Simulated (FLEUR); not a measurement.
# Collinear magnetic orders of Os/1 ML Co on Os(0001), fcc site, 2 substrate layers with FLEUR, part 3 of 3

Does Os/1 ML Co on Os(0001), fcc site, 2 substrate layers prefer parallel or opposed moments?

FLEUR MaX-R8.1; PBE; all-electron FLAPW film, Dirac cores, scalar-relativistic bands.

So far, largest spin moment in the muffin-tin sphere (μB): step 2 (order 1, typed as ferro +) 1.37; step 3 (order 2, typed as antiferro q=(0,1/2,0) +-) 0.892.

## 5. An attempt with other settings

Level of this step: DFT, all-electron FLAPW, input refused (FLEUR).

A slip in the input shows what the program catches and what it lets pass.

Contents of inp.xml:

```
<?xml version="1.0" encoding="UTF-8" standalone="no"?>
<fleurInput fleurInputVersion="0.39">
   <comment>
      CoOs3
   </comment>
   <calculationSetup>
      <cutoffs Kmax="3.6" Gmax="10.8" GmaxXC="10.8" numbands="0"/>
      <scfLoop itmax="60" minDistance="0.00002" maxIterBroyd="25" imix="Anderson" alpha="small" precondParam="0.0" spinf="2.0" sdNocoIR="T"/>
      <coreElectrons ctail="T" frcor="F" kcrel="0" coretail_lmax="0"/>
      <xcFunctional name="pbe" relativisticCorrections="F"/>
      <magnetism jspins="2"/>
      <soc l_soc="F" theta="0.0" phi="0.0" spav="F"/>
      <expertModes spex="0" secvar="F"/>
      <geometryOptimization l_f="F" forcealpha="1.0" forcemix="BFGS" epsdisp="0.00001" epsforce="0.00001"/>
      <ldaU l_linMix="F" mixParam="0.05" spinf="1.0"/>
   </calculationSetup>
   <cell>
      <bzIntegration valenceElectrons="59.0" mode="hist" fermiSmearingEnergy="0.00183747">
         <kPointListSelection listName="default-1"/>
         <xi:include xmlns:xi="http://www.w3.org/2001/XInclude" href="kpts.xml"> </xi:include>
      </bzIntegration>
      <xi:include xmlns:xi="http://www.w3.org/2001/XInclude" href="sym.xml"> </xi:include>
      <filmLattice scale="1.0" dVac="17.47" dTilda="19.97">
         <bravaisMatrixFilm>
            <row-1>    5.1667001356448914     0.0000000143052268</row-1>
            <row-2>   -2.5833500802096001     4.4744935640505812</row-2>
         </bravaisMatrixFilm>
         <vacuumEnergyParameters vacuum="1" spinUp="-.25" spinDown="-.25"/>
         <vacuumEnergyParameters vacuum="2" spinUp="-.25" spinDown="-.25"/>
      </filmLattice>
   </cell>
   <atomSpecies>
      <species name="Osmium (Os)" element="Os" atomicNumber="76">
         <mtSphere radius="2.35" gridPoints="777" logIncrement="0.017"/>
         <atomicCutoffs lmax="10" lnonsphr="8"/>
         <electronConfig flipSpins="F">
            <coreConfig>(1s1/2) (2s1/2) (2p1/2) (2p3/2) (3s1/2) (3p1/2) (3p3/2) (4s1/2) (3d3/2) (3d5/2) (4p1/2) (4p3/2) (5s1/2) (4d3/2) (4d5/2) (4f5/2) (4f7/2)</coreConfig>
            <valenceConfig>(5p1/2) (5p3/2) (6s1/2) (5d3/2) (5d5/2)</valenceConfig>
            <stateOccupation state="(5d3/2)" spinUp="1.200000" spinDown="1.200000"/>
            <stateOccupation state="(5d5/2)" spinUp="1.800000" spinDown="1.800000"/>
         </electronConfig>
         <energyParameters s="6" p="6" d="5" f="5"/>
         <lo type="SCLO" l="1" n="5" eDeriv="0"/>
      </species>
      <species name="Cobalt (Co2.000" element="Co" atomicNumber="27">
         <mtSphere radius="2.35" gridPoints="777" logIncrement="0.016"/>
         <atomicCutoffs lmax="10" lnonsphr="8"/>
         <electronConfig flipSpins="F">
            <coreConfig>(1s1/2) (2s1/2) (2p1/2) (2p3/2)</coreConfig>
            <valenceConfig>(3s1/2) (3p1/2) (3p3/2) (4s1/2) (3d3/2) (3d5/2)</valenceConfig>
            <stateOccupation state="(3d3/2)" spinUp="1.5" spinDown="1.3"/>
            <stateOccupation state="(3d5/2)" spinUp="3.0" spinDown="1.2"/>
         </electronConfig>
         <energyParameters s="4" p="4" d="3" f="4"/>
         <lo type="SCLO" l="0" n="3" eDeriv="0"/>
         <lo type="SCLO" l="1" n="3" eDeriv="0"/>
      </species>
   </atomSpecies>
   <atomGroups>
      <atomGroup species="Osmium (Os)">
         <filmPos label="                   1">.0000000000 .0000000000 -5.9853690091</filmPos>
         <force calculate="T" relaxXYZ="TTT"/>
      </atomGroup>
      <atomGroup species="Osmium (Os)">
         <filmPos label="                   2">-1.000/3.000 1.000/3.000 -1.9038207639</filmPos>
         <force calculate="T" relaxXYZ="TTT"/>
      </atomGroup>
      <atomGroup species="Cobalt (Co2.000">
         <filmPos label="                   3">1.000/3.000 -1.000/3.000 2.0407741226</filmPos>
         <force calculate="T" relaxXYZ="TTT"/>
      </atomGroup>
      <atomGroup species="Osmium (Os)">
         <filmPos label="                   4">.0000000000 .0000000000 5.9853690091</filmPos>
         <force calculate="T" relaxXYZ="TTT"/>
      </atomGroup>
   </atomGroups>
   <output dos="F" band="F" slice="F">
      <bandDOS minEnergy="-.5*Htr" maxEnergy="0.5*Htr" sigma="0.015" storeEVData="T"/>
      <plotting iplot="0" polar="F">
         <plot TwoD="T" vec1="  1.0  0.0  0.0" vec2="  0.0  1.0  0.0" vec3="  0.0  0.0  1.0" zero="  0.0  0.0 -0.5" file="plot"/>
      </plotting>
      <moessbauerParams electricFieldGradient="F" isomerShift="F" coreHyperfine="F" valenceHyperfine="F"/>
   </output>
</fleurInput>
```

Contents of crystal.txt:

```
CoOs3
&input film=T cartesian=F /
2.73409996739  0.00000000757  0.00000000000
-1.36704999025  2.36780002446  0.00000000000
0.00000000000  0.00000000000  1.00000000000
1.8897261246
1.0 1.0 1.0

4
76 0.00000000000  0.00000000000  -5.98536900914
76 0.66666666667  0.33333333333  -1.90382076392
27 0.33333333333  0.66666666667  2.04077412261 : 2.000
76 0.00000000000  0.00000000000  5.98536900914

&kpt div1=12 div2=12 div3=1 gamma=T /
```

The run is started by

```
$ OMP_NUM_THREADS=1 inpgen -f crystal.txt > inpgen.log  # inp.xml is then edited as shown
$ OMP_NUM_THREADS=1 mpirun -n 4 fleur_MPI > fleur.log
```

What it wrote:

```text
Welcome to FLEUR        (www.flapw.de)
      MaX-Release 8.1          (www.max-centre.eu)
 Unknown character string found: small
 Defined variables:
Pi = 3.1415926536
Deg = .0174532925
Ang = 1.8897261248
nm = 18.8972612477
pm = .0188972612
Bohr = 1.0000000000
Htr = 1.0000000000
eV = .0367493222
Ry = .5000000000
up = 999.0000000000
down = -999.0000000000
**************FLEUR-Error*****************
Error message: Error in expression:Unknown character string found: small
Error occurred in subroutine: calculator
Error from PE:0/4
*****************************************

Memory (rank 0): 0.030 GB (peak 0.026 GB)
```

It took 2.7 s on 4 MPI ranks of Intel Xeon Platinum 8259CL at 2.50GHz (Skylake/Cascade Lake), shared host; peak memory 0.14 GiB.

The program refused the input before any cycle.

The program's message: “Error in expression:Unknown character string found: small”

The fault in the input: a word for a number.

The field takes a number or an expression of known constants, and this word is neither.

## 6. Ranking

Free energies are divided by the number of seeded atoms, so that cells of unlike size compare. Wavevectors q in the names are fractions of the primitive cell's reciprocal vectors.

Orders:

| start | final state | typed order kept | energy over the lowest (meV a seeded atom) | largest sphere moment (μB) | net moment (μB a primitive cell) | mesh matched | CPU time (s) |
| --- | --- | --- | --- | --- | --- | --- | --- |
| ferro + | ferromagnetic, with opposed induced moments | yes | 0 | 1.366 | 1.264 | yes | 555.5 |
| antiferro q=(0,1/2,0) +- | antiferromagnetic | yes | 60.08 | 0.8924 | 0 | yes | 7802 |
| no spin polarisation | non-magnetic | - | 74.55 | 0 | 0 | yes | 235.9 |

## 7. Spin–orbit coupling, moments along z

Spin–orbit coupling ties the spins to the lattice and lets orbital moments form.

A new self-consistent run of the start ferro +, with the moments along z.

Contents of inp.xml:

```
<?xml version="1.0" encoding="UTF-8" standalone="no"?>
<fleurInput fleurInputVersion="0.39">
   <comment>
      CoOs3
   </comment>
   <calculationSetup>
      <cutoffs Kmax="3.6" Gmax="10.8" GmaxXC="10.8" numbands="139"/>
      <scfLoop itmax="120" minDistance="0.00002" maxIterBroyd="25" imix="Anderson" alpha="0.03" precondParam="0.0" spinf="2.0" sdNocoIR="T"/>
      <coreElectrons ctail="T" frcor="F" kcrel="0" coretail_lmax="0"/>
      <xcFunctional name="pbe" relativisticCorrections="F"/>
      <magnetism jspins="2"/>
      <soc l_soc="T" theta="0.0" phi="0.0" spav="F"/>
      <expertModes spex="0" secvar="F"/>
      <geometryOptimization l_f="F" forcealpha="1.0" forcemix="BFGS" epsdisp="0.00001" epsforce="0.00001"/>
      <ldaU l_linMix="F" mixParam="0.05" spinf="1.0"/>
   </calculationSetup>
   <cell>
      <bzIntegration valenceElectrons="59.0" mode="hist" fermiSmearingEnergy="0.00183747">
         <kPointListSelection listName="default-1"/>
         <xi:include xmlns:xi="http://www.w3.org/2001/XInclude" href="kpts.xml"> </xi:include>
      </bzIntegration>
      <xi:include xmlns:xi="http://www.w3.org/2001/XInclude" href="sym.xml"> </xi:include>
      <filmLattice scale="1.0" dVac="17.47" dTilda="19.97">
         <bravaisMatrixFilm>
            <row-1>    5.1667001356448914     0.0000000143052268</row-1>
            <row-2>   -2.5833500802096001     4.4744935640505812</row-2>
         </bravaisMatrixFilm>
         <vacuumEnergyParameters vacuum="1" spinUp="-.25" spinDown="-.25"/>
         <vacuumEnergyParameters vacuum="2" spinUp="-.25" spinDown="-.25"/>
      </filmLattice>
   </cell>
   <atomSpecies>
      <species name="Osmium (Os)" element="Os" atomicNumber="76">
         <mtSphere radius="2.35" gridPoints="777" logIncrement="0.017"/>
         <atomicCutoffs lmax="10" lnonsphr="8"/>
         <electronConfig flipSpins="F">
            <coreConfig>(1s1/2) (2s1/2) (2p1/2) (2p3/2) (3s1/2) (3p1/2) (3p3/2) (4s1/2) (3d3/2) (3d5/2) (4p1/2) (4p3/2) (5s1/2) (4d3/2) (4d5/2) (4f5/2) (4f7/2)</coreConfig>
            <valenceConfig>(5p1/2) (5p3/2) (6s1/2) (5d3/2) (5d5/2)</valenceConfig>
            <stateOccupation state="(5d3/2)" spinUp="1.200000" spinDown="1.200000"/>
            <stateOccupation state="(5d5/2)" spinUp="1.800000" spinDown="1.800000"/>
         </electronConfig>
         <energyParameters s="6" p="6" d="5" f="5"/>
         <lo type="SCLO" l="1" n="5" eDeriv="0"/>
      </species>
      <species name="Cobalt (Co2.000" element="Co" atomicNumber="27">
         <mtSphere radius="2.35" gridPoints="777" logIncrement="0.016"/>
         <atomicCutoffs lmax="10" lnonsphr="8"/>
         <electronConfig flipSpins="F">
            <coreConfig>(1s1/2) (2s1/2) (2p1/2) (2p3/2)</coreConfig>
            <valenceConfig>(3s1/2) (3p1/2) (3p3/2) (4s1/2) (3d3/2) (3d5/2)</valenceConfig>
            <stateOccupation state="(3d3/2)" spinUp="1.5" spinDown="1.3"/>
            <stateOccupation state="(3d5/2)" spinUp="3.0" spinDown="1.2"/>
         </electronConfig>
         <energyParameters s="4" p="4" d="3" f="4"/>
         <lo type="SCLO" l="0" n="3" eDeriv="0"/>
         <lo type="SCLO" l="1" n="3" eDeriv="0"/>
      </species>
   </atomSpecies>
   <atomGroups>
      <atomGroup species="Osmium (Os)">
         <filmPos label="                   1">.0000000000 .0000000000 -5.9853690091</filmPos>
         <force calculate="T" relaxXYZ="TTT"/>
      </atomGroup>
      <atomGroup species="Osmium (Os)">
         <filmPos label="                   2">-1.000/3.000 1.000/3.000 -1.9038207639</filmPos>
         <force calculate="T" relaxXYZ="TTT"/>
      </atomGroup>
      <atomGroup species="Cobalt (Co2.000">
         <filmPos label="                   3">1.000/3.000 -1.000/3.000 2.0407741226</filmPos>
         <force calculate="T" relaxXYZ="TTT"/>
      </atomGroup>
      <atomGroup species="Osmium (Os)">
         <filmPos label="                   4">.0000000000 .0000000000 5.9853690091</filmPos>
         <force calculate="T" relaxXYZ="TTT"/>
      </atomGroup>
   </atomGroups>
   <output dos="F" band="F" slice="F">
      <bandDOS minEnergy="-.5*Htr" maxEnergy="0.5*Htr" sigma="0.015" storeEVData="T"/>
      <plotting iplot="0" polar="F">
         <plot TwoD="T" vec1="  1.0  0.0  0.0" vec2="  0.0  1.0  0.0" vec3="  0.0  0.0  1.0" zero="  0.0  0.0 -0.5" file="plot"/>
      </plotting>
      <moessbauerParams electricFieldGradient="F" isomerShift="F" coreHyperfine="F" valenceHyperfine="F"/>
   </output>
</fleurInput>
```

Contents of crystal.txt:

```
CoOs3
&input film=T cartesian=F /
2.73409996739  0.00000000757  0.00000000000
-1.36704999025  2.36780002446  0.00000000000
0.00000000000  0.00000000000  1.00000000000
1.8897261246
1.0 1.0 1.0

4
76 0.00000000000  0.00000000000  -5.98536900914
76 0.66666666667  0.33333333333  -1.90382076392
27 0.33333333333  0.66666666667  2.04077412261 : 2.000
76 0.00000000000  0.00000000000  5.98536900914

&soc 0.0000000 0.0000000 /
&kpt div1=12 div2=12 div3=1 gamma=T /
```

What it wrote:

```text
[banner, memory and clock lines left out]
Welcome to FLEUR        (www.flapw.de)
      MaX-Release 8.1          (www.max-centre.eu)

 ========== k-point set info ==========
 Selected k-point list: default-1
 k-point list type: mesh
 0 x 0 x 0
 Number of k points: 52

 [... set-up left out ...]
 Iteration:     1   Distance:      31.95378006 me/bohr^3
 Iteration:     2   Distance:      15.56127108 me/bohr^3
 Iteration:     3   Distance:      14.22840044 me/bohr^3
 Iteration:     4   Distance:      13.84318525 me/bohr^3
 Iteration:     5   Distance:       9.95558674 me/bohr^3
 Iteration:     6   Distance:       7.75501497 me/bohr^3
 Iteration:     7   Distance:       5.21925914 me/bohr^3
 Iteration:     8   Distance:       4.62924111 me/bohr^3
 Iteration:     9   Distance:       2.90591946 me/bohr^3
 Iteration:    10   Distance:       5.29917474 me/bohr^3
[... 26 iterations left out ...]
 Iteration:    37   Distance:       0.00064685 me/bohr^3
 Iteration:    38   Distance:       0.00062814 me/bohr^3
 Iteration:    39   Distance:       0.00031602 me/bohr^3
 Iteration:    40   Distance:       0.00016668 me/bohr^3
 Iteration:    41   Distance:       0.00024483 me/bohr^3
 Iteration:    42   Distance:       0.00008252 me/bohr^3
 Iteration:    43   Distance:       0.00005336 me/bohr^3
 Iteration:    44   Distance:       0.00002908 me/bohr^3
 Iteration:    45   Distance:       0.00002125 me/bohr^3
 Iteration:    46   Distance:       0.00000634 me/bohr^3

 ********************************************************************
 Run finished successfully
 Stop message:
   all done
 ********************************************************************

--- out.xml (last complete iteration) ---
<iteration numberForCurrentRun="   46" overallNumber="   46">
         [... left out ...]
         <bandgap value="0.0102555663" units="eV"/>
         <sumValenceSingleParticleEnergies value="-65.9350664723" units="Htr"/>
         <FermiEnergy value="-0.2023904788" units="Htr"/>
         [... left out ...]
         <magneticMomentsInMTSpheres units="muBohr">
            <globalMagMoment atomType="1" vec="0.00000   0.00000  -0.08457"/>
            <globalMagMoment atomType="2" vec="0.00000   0.00000  -0.03946"/>
            <globalMagMoment atomType="3" vec="0.00000   0.00000   1.35685"/>
            <globalMagMoment atomType="4" vec="0.00000   0.00000   0.11383"/>
         </magneticMomentsInMTSpheres>
         <orbitalMomentsInMTSpheres units="muBohr">
            <globalMagMoment atomType="1" vec="0.00000   0.00000  -0.01470"/>
            <globalMagMoment atomType="2" vec="0.00000   0.00000  -0.02188"/>
            <globalMagMoment atomType="3" vec="0.00000   0.00000   0.10465"/>
            <globalMagMoment atomType="4" vec="0.00000   0.00000   0.01899"/>
         </orbitalMomentsInMTSpheres>
         [... left out ...]
         <totalEnergy value="   -53239.4218136438" units="Htr">
            <sumOfEigenvalues value="   -32751.0512567554">
               <coreElectrons value="-32685.1161902832"/>
               <valenceElectrons value="-65.9350664723"/>
            </sumOfEigenvalues>
         [... left out ...]
            <freeEnergy value="-53239.4235256010"/>
            <extrapolationTo0K value="-53239.4226696224"/>
         </totalEnergy>
         <densityConvergence units="me/bohr^3">
            <chargeDensity spin="1" distance="0.0000028678"/>
            <chargeDensity spin="2" distance="0.0000041459"/>
            <overallChargeDensity distance="0.0000032696"/>
            <spinDensity distance="0.0000063352"/>
         </densityConvergence>
      </iteration>
```

Run time: 11 min. Hardware: 4 MPI ranks; peak memory 0.82 GiB; 44 min of CPU time.

Spin moment in the muffin-tin sphere by atom:

| atom | spin moment in the muffin-tin sphere (μB) |
| --- | --- |
| Os1 | -0.08 |
| Os2 | -0.04 |
| Co3 | 1.36 |
| Os4 | 0.11 |

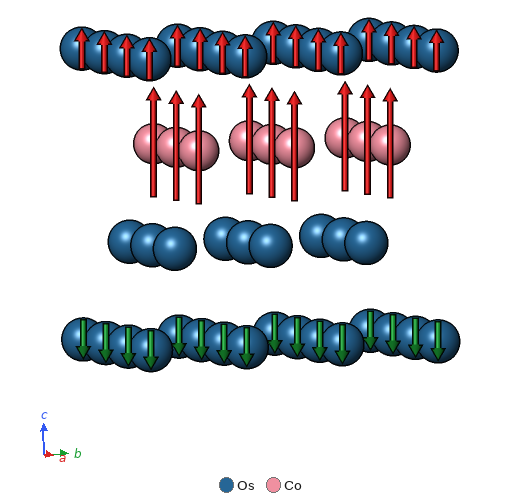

Spin moment in the muffin-tin sphere as arrows, the longest 1.36 μB. Up and down stand for the sign. Arrows give size and sign along the axis of quantisation, drawn up and down the page. Each arrow also spans its atom, so small moments look longer than they are. The two directions have two colours. 3×3×1 cells are drawn. Some periodic images of atoms are drawn too.

This step gave:

```yaml
free_energy: -1448718.5171 eV
program_s_band_gap_on_this_mesh_in_a_metal_only_a_level_spacing: 0.01026 eV
magnetization: 1.305 μB
final_state: ferromagnetic, with opposed induced moments
orbital_moment_along_the_spin: 0.1047 μB
```

Orbital moment in the sphere, along the spin axis by atom:

| atom | orbital moment in the sphere, along the spin axis (μB) |
| --- | --- |
| Os1 | -0.015 |
| Os2 | -0.022 |
| Co3 | 0.105 |
| Os4 | 0.019 |

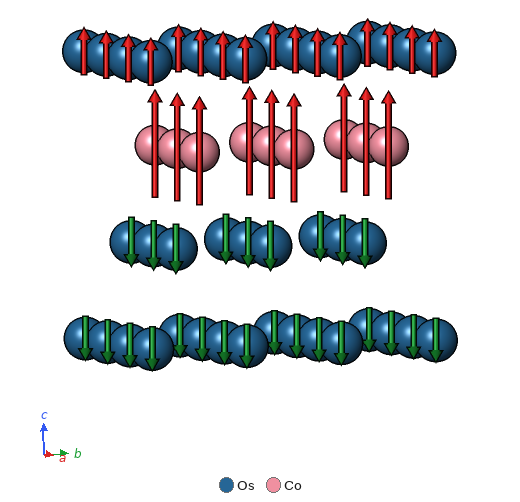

Orbital moment in the sphere, along the spin axis as arrows, the longest 0.105 μB. Up and down stand for the sign. Arrows give size and sign along the axis of quantisation, drawn up and down the page. Each arrow also spans its atom, so small moments look longer than they are. The two directions have two colours. 3×3×1 cells are drawn. Some periodic images of atoms are drawn too.

## 8. Outcome

| Property | Result |
| --- | --- |
| lowest state found | ferromagnetic (typed ferro +) |
| largest site spin moment | 1.37 μB |
| next finished state | antiferromagnetic, 60.1 meV a seeded atom higher |
| energy gained by spin polarisation | 74.5 meV a seeded atom |
| orbital moment on the atom of largest spin, along its spin (spin–orbit run) | 0.105 μB |

In words: The lowest state found is ferromagnetic, reached from the start ferro +, with moments up to 1.37 μB. The next finished state costs 60 meV a seeded atom. The orbital moment is parallel to the spin, as Hund's third rule has it for a shell over half filled. Only 3 starts were tried; other patterns of signs, canted and longer-period orders were not. A substrate of 2 unrelaxed layers is a model; thickness and relaxation can move these numbers.

[Logs and program files are shortened in this print: banners, set-up blocks, solver, clock and traceback lines can be left out without a mark of their own.]

[Logs are printed without paths, hosts, clocks, repeated set-up lines and the standing remarks that a program may print on its own settings, such as how far it seeks lower states.]

[Hosts, paths, dates, database ids (printed as entryN), source tags and the programs' standing remarks are cut or masked in the printed files.]

[Where a cell is said to come from a database of computed structures, the database is the Materials Project.]
